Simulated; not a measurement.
# Layer-resolved density of states of 1T-CdF₂ monolayer

The density of states of 1T-CdF₂ monolayer, projected onto the atoms of each layer (PBE-D4, 18 × 18 k-points in the plane). Symbols along the top name the layers, the dashed line is the valence edge. The brightest or darkest 1 % of values share one colour.

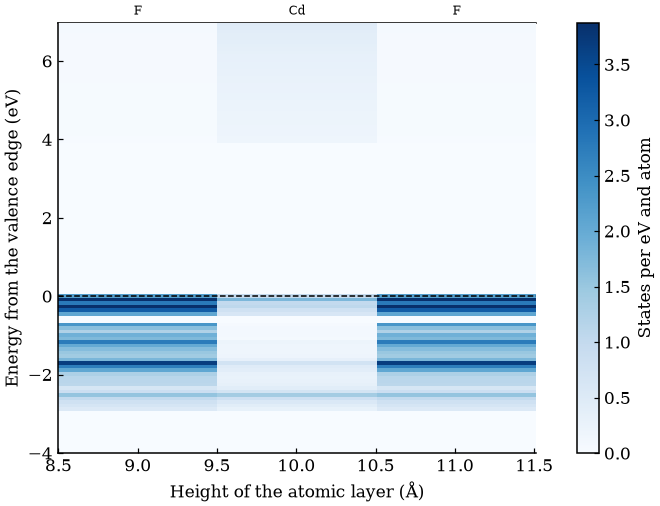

On this mesh of k-points the gap is 3.88 eV, and no layer has states in it. In the top 1 eV of the valence band the F layers at 9.0 and 11.0 Å have the most states per atom (2.17 per eV), in the lowest 1 eV of the conduction band the Cd layer at 10.0 Å (0.19). The sheet is a model: the run doesn't tell whether it can be made.

Values given without a source come from calculations.

The run (SCF, bands and DOS, PBE-D4, CdF2, 3 atoms, k-mesh 18×18×1, cutoff 420 eV) took 24 s on 2 threads of Arm Neoverse V2, shared host.
